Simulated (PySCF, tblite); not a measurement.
# C₆H₁₄GaNO: geometry, infrared bands and NMR shifts

What infrared bands and NMR shifts should C₆H₁₄GaNO (`C=[C]([GaH2-][NH3+])[C@H](O)C1CC1`) show?

The runs use tblite 0.8.0 and PySCF 2.14.0, with density-fitted response routines of our own; the level of theory stands in each step. All values are computed, except where a source is named. Atoms count from 0, in the outputs and in this text.

**1. The starting structure**

23 atoms, charge 0, multiplicity 1; geometry from: force field or distance geometry start.

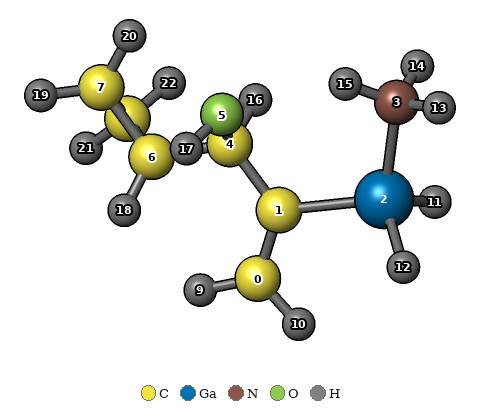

The starting geometry (carbon yellow, gallium blue, nitrogen brown, oxygen green, hydrogen grey), atoms numbered; sticks join atoms by distance.

**2. Relaxing the molecule with GFN2-xTB**

What the job is given:

```
{"job": {"kind": "relax", "xc": "GFN2-xTB", "basis": "xTB"}, "charge": 0, "multiplicity": 1}
C      1.064000    -1.969800    -0.147900
C      0.921100    -0.639700    -0.107800
Ga     2.567900     0.445300    -0.309500
N      2.181900     2.287500     0.104800
C     -0.350900     0.063200     0.112600
O     -0.342700     0.863900     1.253600
C     -1.555500    -0.837700     0.204700
C     -2.869600    -0.094500     0.423400
C     -2.598500    -0.809900    -0.881300
H      0.206900    -2.652600    -0.034200
H      2.057700    -2.391600    -0.305800
H      2.961700     0.331700    -1.871900
H      3.700700    -0.175000     0.610700
H      3.065400     2.720400     0.481900
H      1.977600     2.762200    -0.796900
H      1.382200     2.347400     0.785000
H     -0.525800     0.714400    -0.784200
H     -0.439000     0.252700     2.056100
H     -1.430900    -1.765500     0.797000
H     -3.637800    -0.565600     1.063300
H     -2.764100     1.027400     0.466500
H     -3.148800    -1.750400    -1.094300
H     -2.428300    -0.136900    -1.742700
```

The run is started by

```console
> OMP_NUM_THREADS=1 python probes_run.py task.json out
```

The driver reads the jobs from task.json and runs them one after another.

The log of the run:

```text
step      E/eV     max force
  0    -763.57578    2.276
  1    -763.91033    1.619
  2    -764.05295    0.922
  3    -764.11980    0.669
  4    -764.17502    0.552
  5    -764.21389    0.388
  6    -764.23996    0.365
  7    -764.26208    0.325
  8    -764.27767    0.330
  9    -764.29363    0.270
 10    -764.30874    0.300
 11    -764.31953    0.226
 12    -764.32651    0.167
 13    -764.33275    0.153
 14    -764.33942    0.206
 15    -764.34564    0.192
 16    -764.35047    0.152
 17    -764.35434    0.135
 18    -764.35780    0.132
 19    -764.36059    0.140
 20    -764.36292    0.097
 21    -764.36567    0.144
 22    -764.36969    0.164
 23    -764.37492    0.207
 24    -764.37994    0.185
 25    -764.38366    0.122
 26    -764.38670    0.123
 27    -764.39006    0.149
 28    -764.39366    0.148
 29    -764.39686    0.133
 30    -764.39953    0.119
 31    -764.40201    0.121
 32    -764.40438    0.122
 33    -764.40635    0.105
 34    -764.40777    0.089
 35    -764.40897    0.087
 36    -764.41021    0.104
 37    -764.41163    0.094
 38    -764.41330    0.121
 39    -764.41532    0.126
 40    -764.41776    0.157
 41    -764.42049    0.173
 42    -764.42335    0.133
 43    -764.42636    0.183
 44    -764.42971    0.174
 45    -764.43318    0.169
 46    -764.43683    0.160
 47    -764.44004    0.155
 48    -764.44353    0.175
 49    -764.44701    0.176
 50    -764.45086    0.159
 51    -764.45405    0.129
 52    -764.45722    0.122
 53    -764.46045    0.129
 54    -764.46537    0.177
 55    -764.46968    0.164
 56    -764.47417    0.128
 57    -764.47820    0.142
 58    -764.48197    0.172
 59    -764.48433    0.179
 60    -764.48907    0.115
 61    -764.49373    0.109
 62    -764.49745    0.141
 63    -764.50095    0.181
 64    -764.50474    0.166
 65    -764.50899    0.124
 66    -764.51218    0.116
 67    -764.51496    0.117
 68    -764.51779    0.166
 69    -764.52077    0.169
 70    -764.52397    0.144
 71    -764.52793    0.153
 72    -764.53314    0.176
 73    -764.53864    0.208
 74    -764.54352    0.208
 75    -764.54802    0.167
 76    -764.55269    0.160
 77    -764.55665    0.117
 78    -764.55988    0.148
 79    -764.56284    0.137
 80    -764.56612    0.146
 81    -764.56998    0.141
 82    -764.57384    0.150
 83    -764.57747    0.151
 84    -764.58160    0.165
 85    -764.58627    0.171
 86    -764.59119    0.153
 87    -764.59533    0.177
 88    -764.59910    0.190
 89    -764.60227    0.127
 90    -764.60532    0.119
 91    -764.60746    0.109
 92    -764.60911    0.103
 93    -764.61064    0.098
 94    -764.61285    0.130
 95    -764.61622    0.128
 96    -764.62020    0.165
 97    -764.62422    0.129
 98    -764.62739    0.144
 99    -764.63020    0.161
100    -764.63274    0.142
101    -764.63594    0.130
102    -764.63945    0.121
103    -764.64293    0.175
104    -764.64674    0.159
105    -764.65077    0.168
106    -764.65426    0.120
107    -764.65720    0.115
108    -764.65986    0.132
109    -764.66288    0.122
110    -764.66630    0.103
111    -764.66975    0.124
112    -764.67248    0.101
113    -764.67476    0.094
114    -764.67647    0.075
115    -764.67761    0.073
116    -764.67833    0.064
117    -764.67902    0.072
118    -764.67975    0.053
119    -764.68056    0.056
120    -764.68149    0.079
121    -764.68251    0.093
122    -764.68399    0.117
123    -764.68567    0.079
124    -764.68715    0.081
125    -764.68830    0.075
126    -764.68926    0.070
127    -764.69028    0.066
128    -764.69120    0.057
129    -764.69192    0.073
130    -764.69253    0.068
131    -764.69316    0.055
132    -764.69378    0.057
133    -764.69427    0.040
134    -764.69461    0.033
135    -764.69492    0.030
136    -764.69517    0.040
137    -764.69542    0.041
138    -764.69566    0.040
139    -764.69590    0.029
140    -764.69613    0.033
141    -764.69640    0.046
142    -764.69674    0.048
143    -764.69716    0.044
144    -764.69759    0.048
145    -764.69796    0.072
146    -764.69824    0.043
147    -764.69855    0.040
148    -764.69895    0.041
149    -764.69934    0.051
150    -764.69982    0.062
151    -764.70033    0.058
152    -764.70080    0.053
153    -764.70114    0.044
154    -764.70138    0.036
155    -764.70160    0.035
156    -764.70192    0.040
157    -764.70222    0.039
158    -764.70270    0.041
159    -764.70326    0.051
160    -764.70387    0.053
161    -764.70445    0.047
162    -764.70497    0.048
163    -764.70547    0.045
164    -764.70605    0.039
165    -764.70659    0.047
166    -764.70702    0.072
167    -764.70749    0.059
168    -764.70804    0.056
169    -764.70855    0.047
170    -764.70925    0.060
171    -764.70985    0.071
172    -764.71052    0.053
173    -764.71116    0.065
174    -764.71227    0.072
175    -764.71305    0.064
176    -764.71382    0.081
177    -764.71451    0.077
178    -764.71454    0.237
179    -764.71573    0.068
180    -764.71635    0.059
181    -764.71835    0.120
182    -764.71915    0.098
183    -764.71825    0.278
184    -764.72095    0.063
185    -764.72103    0.295
186    -764.72268    0.127
187    -764.72360    0.165
188    -764.72502    0.190
189    -764.72821    0.328
190    -764.72907    0.172
191    -764.73151    0.464
192    -764.73404    0.247
193    -764.73677    0.098
194    -764.73965    0.470
195    -764.74295    0.127
196    -764.74530    0.112
197    -764.74633    0.223
198    -764.74804    0.209
199    -764.74823    0.174
200    -764.74999    0.060
201    -764.75106    0.070
202    -764.75239    0.076
203    -764.75382    0.102
204    -764.75432    0.073
205    -764.75483    0.046
206    -764.75531    0.057
207    -764.75565    0.048
208    -764.75613    0.056
209    -764.75688    0.119
210    -764.75744    0.103
211    -764.75810    0.068
212    -764.75868    0.050
213    -764.75925    0.057
214    -764.75983    0.079
215    -764.76042    0.064
216    -764.76101    0.045
217    -764.76152    0.046
218    -764.76197    0.054
219    -764.76233    0.044
220    -764.76262    0.040
221    -764.76286    0.036
222    -764.76311    0.057
223    -764.76337    0.057
224    -764.76363    0.046
225    -764.76388    0.028
226    -764.76412    0.031
227    -764.76437    0.042
228    -764.76467    0.059
229    -764.76508    0.062
230    -764.76566    0.067
231    -764.76647    0.081
232    -764.76734    0.101
233    -764.76808    0.079
234    -764.76858    0.050
235    -764.76899    0.050
236    -764.76933    0.033
237    -764.76969    0.037
238    -764.76995    0.039
239    -764.77025    0.068
240    -764.77058    0.087
241    -764.77092    0.085
242    -764.77119    0.058
243    -764.77138    0.033
244    -764.77154    0.029
245    -764.77168    0.024
246    -764.77181    0.023
247    -764.77194    0.022
248    -764.77209    0.028
249    -764.77225    0.027
250    -764.77240    0.025
251    -764.77255    0.029
252    -764.77269    0.038
253    -764.77285    0.046
254    -764.77299    0.039
255    -764.77312    0.025
256    -764.77324    0.024
257    -764.77338    0.026
258    -764.77351    0.026
259    -764.77360    0.019
260    -764.77366    0.015
261    -764.77372    0.022
262    -764.77376    0.018
263    -764.77379    0.009
```

Run time: 8.7 s. Hardware: 1 thread of Intel Xeon at 2.50GHz, shared host.

Relaxation path: (not every step is listed)

| step | energy from step 0 (eV) | largest force (eV/Å) |
| --- | --- | --- |
| 0 | 0.0000 | 2.2764 |
| 1 | -0.3346 | 1.6191 |
| 2 | -0.4772 | 0.9221 |
| 3 | -0.5440 | 0.6689 |
| 4 | -0.5992 | 0.5516 |
| 5 | -0.6381 | 0.3876 |
| 6 | -0.6642 | 0.3651 |
| 7 | -0.6863 | 0.3247 |
| 8 | -0.7019 | 0.3298 |
| 33 | -0.8306 | 0.1054 |
| 58 | -0.9062 | 0.1722 |
| 83 | -1.0017 | 0.1513 |
| 108 | -1.0841 | 0.1323 |
| 133 | -1.1185 | 0.0400 |
| 158 | -1.1269 | 0.0413 |
| 183 | -1.1425 | 0.2779 |
| 208 | -1.1803 | 0.0559 |
| 233 | -1.1923 | 0.0787 |
| 258 | -1.1977 | 0.0257 |
| 259 | -1.1978 | 0.0193 |
| 260 | -1.1979 | 0.0151 |
| 261 | -1.1979 | 0.0222 |
| 262 | -1.1980 | 0.0182 |
| 263 | -1.1980 | 0.0089 |

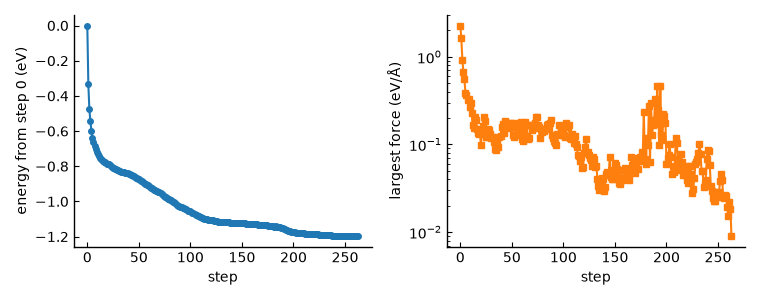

Energy and force, step by step.

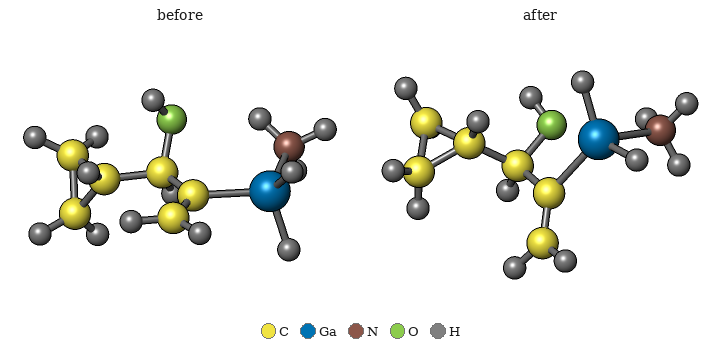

Before and after, at one scale.

Distances of close pairs at the start and the end, largest changes first:

```
   bond  before (Å)  after (Å)  change (Å)
 Ga2–N3       1.927      2.147      +0.220
 O5–H17       1.013      0.964      -0.049
Ga2–H11       1.615      1.569      -0.047
 C7–H20       1.128      1.081      -0.046
  C4–O5       1.394      1.434      +0.040
Ga2–H12       1.586      1.549      -0.037
 N3–H13       1.054      1.018      -0.036
  C1–C4       1.470      1.504      +0.035
```

The next job starts from the end point, and lists it.

**3. Infrared spectrum with GFN2-xTB**

What the job is given:

```
{"job": {"kind": "ir", "xc": "GFN2-xTB", "basis": "xTB"}, "charge": 0, "multiplicity": 1}
C      0.835152    -1.353873    -1.759664
C      0.727100    -0.535704    -0.722691
Ga     2.055399     0.089904     0.648974
N      2.711903     2.059824     0.103937
C     -0.549468     0.184404    -0.383395
O     -0.094154     1.363452     0.293240
C     -1.379069    -0.665061     0.548765
C     -2.811556    -0.305887     0.819823
C     -2.479689    -1.525492     0.014094
H      0.020021    -1.559268    -2.444387
H      1.765301    -1.868324    -1.952930
H      3.491366    -0.513766     0.464448
H      1.686161     0.290143     2.139604
H      3.402398     2.404929     0.767754
H      3.150317     2.015878    -0.814073
H      1.936500     2.716950     0.061902
H     -1.142308     0.480707    -1.263641
H     -0.806264     1.686385     0.857543
H     -0.786633    -1.048440     1.376752
H     -3.197537    -0.435917     1.819538
H     -3.235014     0.541736     0.299073
H     -2.632659    -2.497479     0.456361
H     -2.672019    -1.498117    -1.048010
```

The log of the run:

```text
mode    cm-1     km/mol
  1      46.5      2.98
  2      51.7      9.04
  3      64.1      2.82
  4      93.3      0.57
  5     109.2      2.50
  6     131.9      2.22
  7     146.6     12.90
  8     230.8      1.75
  9     239.9      6.94
 10     281.8      5.60
 11     298.8     53.62
 12     327.8     53.28
 13     336.2     41.68
 14     370.3     15.27
 15     421.1     55.38
 16     456.0      3.26
 17     464.2     94.35
 18     535.6    209.64
 19     540.5     73.56
 20     575.8     23.56
 21     642.3    302.33
 22     711.1      6.92
 23     782.3    421.34
 24     797.6      0.52
 25     858.0      1.18
 26     880.5      3.39
 27     897.5     27.07
 28     940.1      0.91
 29     993.0     11.47
 30    1011.3      5.84
 31    1034.8     65.65
 32    1070.7      1.90
 33    1076.7      1.95
 34    1094.7     15.19
 35    1106.3     13.87
 36    1152.0      3.44
 37    1154.2      0.20
 38    1197.1     41.95
 39    1202.3    269.26
 40    1230.1     10.01
 41    1266.7     28.45
 42    1274.9     30.45
 43    1391.5      5.05
 44    1407.9      0.10
 45    1440.4      0.08
 46    1480.6     29.34
 47    1485.7     36.18
 48    1491.3      0.18
 49    1627.3    283.42
 50    1684.4     52.99
 51    1707.2    550.28
 52    2834.8     98.84
 53    2991.1     31.42
 54    3009.8     98.73
 55    3065.7     38.27
 56    3072.3     27.68
 57    3088.2     10.87
 58    3093.6     29.45
 59    3108.7     52.28
 60    3356.4     37.42
 61    3371.9      8.79
 62    3384.7     12.71
 63    3518.5     12.85
```

Run time: 3.5 s. Hardware: 1 thread of Intel Xeon at 2.50GHz, shared host.

The strongest bands and the atoms that carry them (share of the mass-weighted mode):

```csv
cm⁻¹,km/mol,atoms
536,209.6,"H12 28 %, H11 22 %, H14 11 %"
642,302.3,"H11 70 %, H12 12 %"
782,421.3,"H12 58 %, H11 39 %"
1202,269.3,"H15 29 %, H14 28 %, H13 28 %, N3 15 %"
1627,283.4,H11 82 %
1707,550.3,H12 88 %
2835,98.8,H16 93 %
3010,98.7,H9 90 %
```

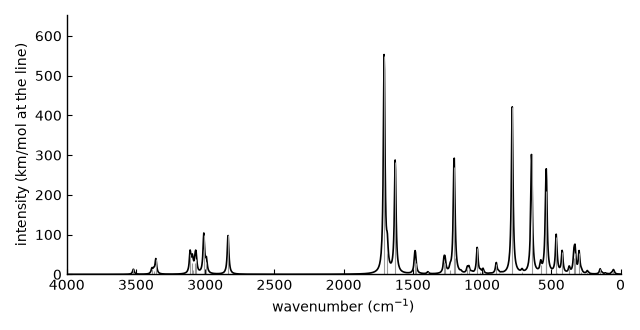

The infrared spectrum from these modes, unscaled. Lines are broadened to a width of 14 cm⁻¹ (Lorentzian).

[end of part 1 of 2]
